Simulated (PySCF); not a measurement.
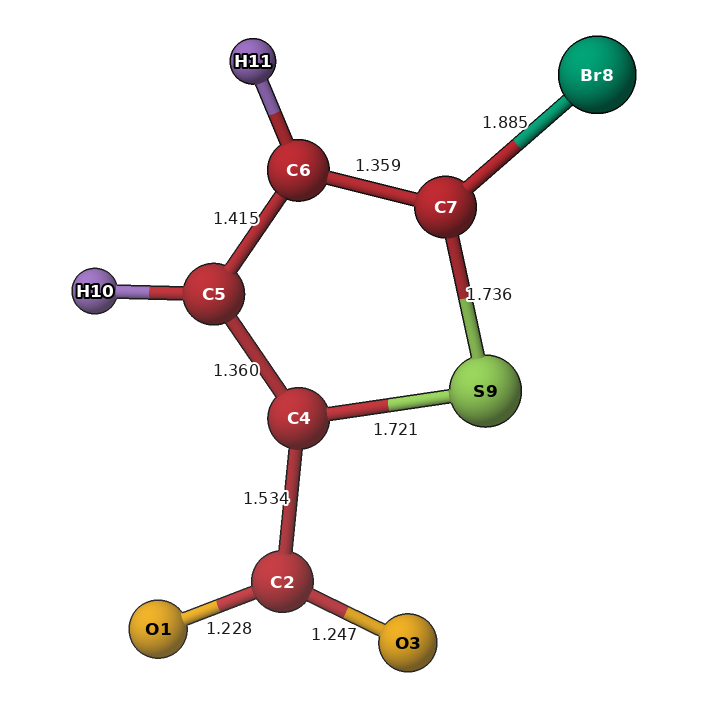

Bond lengths are marked in Å; every bond is drawn as one stick. The species has charge −1 and is a spin singlet. The computed structure is the end point of a GFN2-xTB optimisation. No frequency run is at hand to confirm it as a minimum.

### Which of the marked bonds are single, double, triple or aromatic?

O1–C2 delocalised (between two orders); C2–O3 delocalised (between two orders); C2–C4 single; C4–C5 aromatic; C4–S9 aromatic; C5–C6 aromatic; C6–C7 aromatic; C7–Br8 single; C7–S9 aromatic. This is one Lewis structure.

### Give the structure as SMILES.

O=C([O-])c1ccc(Br)s1

Timing: the TDDFT wB97X-D/def2-SVPD run behind this (11 atoms in its input) took 61 s (wall time) on one thread (processor not recorded).
